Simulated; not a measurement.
**H2CO (formaldehyde) at CAM-B3LYP/def2-TZVPP**

What is the electronic atomisation energy of H2CO (formaldehyde) at CAM-B3LYP/def2-TZVPP? 

The calculation is run with an electronic-structure code.

45 further runs of the same task are left out: 45 set aside as unsound or not needed.

## (1) The system as given

H2CO has 4 atoms, charge 0, and is taken as a singlet. As SMILES, `C=O`. The shape is that of a PBE0-D4/def2-TZVP optimisation.

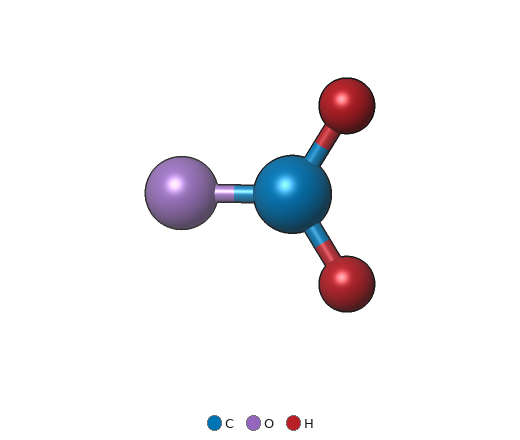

Viewed from a chosen angle; carbon blue, oxygen purple, hydrogen red.

## (2) The energy at CAM-B3LYP/def2-TZVPP

File in.yaml:

```yaml
crystal:
  periodic: [false, false, false]
  atoms:
    - {symbol: C, position_ang: [-0.002800, -0.002200, -0.003300]}
    - {symbol: O, position_ang: [0.692000, 0.544400, 0.801300]}
    - {symbol: H, position_ang: [-0.544800, 0.559700, -0.790500]}
    - {symbol: H, position_ang: [-0.144300, -1.101900, -0.007500]}
basis:
  gaussian:
    orbitals: def2-TZVPP
hamiltonian:
  xc: {name: CAM-B3LYP}
accuracy: high
output: {orbitals: {seedname: orbitals}}
```

Command:

```bash
$ dft run in.yaml --threads 1 --pin off --max-ram 3480MiB --events-out events.jsonl --progress --plain --runs-dir runs
```

Standard output:

```text
Warning: RAYON_NUM_THREADS=1 ignored (pool sized by the plan → 1); use --threads N
Functional definition: CAM-B3LYP
  name "CAM-B3LYP"
  parameter alpha = 0.19
  parameter beta = 0.46
  parameter omega = 0.33/bohr
  parameter ac = 0.81
  exchange = (1 - alpha - beta)*b88_x + beta*b88_x_sr(omega) + alpha*exact_x + beta*exact_x_lr(omega)
  correlation = (1 - ac)*vwn5_c + ac*lyp_c
1489 factors; integrals over basis functions are off by at most 3.3e-9 eV
240 factors; integrals over basis functions are off by at most 1.5e-9 eV
mean field evaluation 1: about -3113.0234 eV, gradient 4.1e1 eV
mean field evaluation 2: about -3109.4730 eV, gradient 6.2e1 eV
mean field evaluation 4: about -3115.8241 eV, gradient 1.6e0 eV
mean field evaluation 8: about -3115.8291 eV, gradient 5.9e-2 eV
mean field evaluation 16: about -3115.8291 eV, gradient 4.7e-7 eV
mean field -3115.82907211 eV, -114.5046064153 hartree, gradient 3.9e-8 eV, S^2 0.000000; 0 other end points of the search recorded, 0 dependent functions left out
reference -3115.82908731 eV, -114.5046069738 hartree; 8, 8 occupied and 82, 82 virtual orbitals, 1489 factors
Total energy: -3115.82908731 eV, -114.5046069738 hartree
```

Wall time 3.3 s (1 thread of Arm Neoverse V1, shared host); peak memory 0.19 GiB.

## (3) The C atom at the same level

File run.yaml:

```yaml
crystal:
  periodic: [false, false, false]
  atoms:
    - symbol: C
      position_ang: [0.000000, 0.000000, 0.000000]
basis:
  gaussian: {orbitals: def2-TZVPP}
hamiltonian: {xc: {name: CAM-B3LYP}}
accuracy: high
magnetization: {spin_polarized: true, initial_magnetization: 2}
```

Run the same way, it converges to -37.83702 Eh (log not shown).

## (4) The H atom at the same level

File run.yaml:

```yaml
crystal:
  periodic: [false, false, false]
  atoms:
    - {symbol: H, position_ang: [0.000000, 0.000000, 0.000000]}
basis:
  gaussian:
    orbitals: def2-TZVPP
magnetization:
  spin_polarized: true
  initial_magnetization: 1
hamiltonian:
  xc: {name: CAM-B3LYP}
accuracy: high
```

Run the same way, it converges to -0.49881 Eh (log not shown).

## (5) The O atom

File input.yaml:

```yaml
crystal:
  periodic: [false, false, false]
  atoms:
    - {symbol: O, position_ang: [0.000000, 0.000000, 0.000000]}
basis:
  gaussian:
    orbitals: def2-TZVPP
magnetization:
  spin_polarized: true
  initial_magnetization: 2
hamiltonian:
  xc: {name: CAM-B3LYP}
accuracy: high
```

Run the same way, it converges to -75.07326 Eh (log not shown).

## (6) What came out

Level: CAM-B3LYP/def2-TZVPP.

```
                     quantity          value
       molecule: total energy  -114.50461 Eh
        molecule: HOMO energy       -9.31 eV
        molecule: LUMO energy       -0.03 eV
      molecule: HOMO–LUMO gap        9.28 eV
         C atom: total energy   -37.83702 Eh
                 C atom: ⟨S²⟩          2.004
         H atom: total energy    -0.49881 Eh
                 H atom: ⟨S²⟩          0.750
         O atom: total energy   -75.07326 Eh
                 O atom: ⟨S²⟩          2.003
electronic atomisation energy      16.237 eV
```

In words: Taking the molecule apart into free atoms costs 16.24 eV (1567 kJ/mol), before zero-point energy and without spin-orbit coupling.
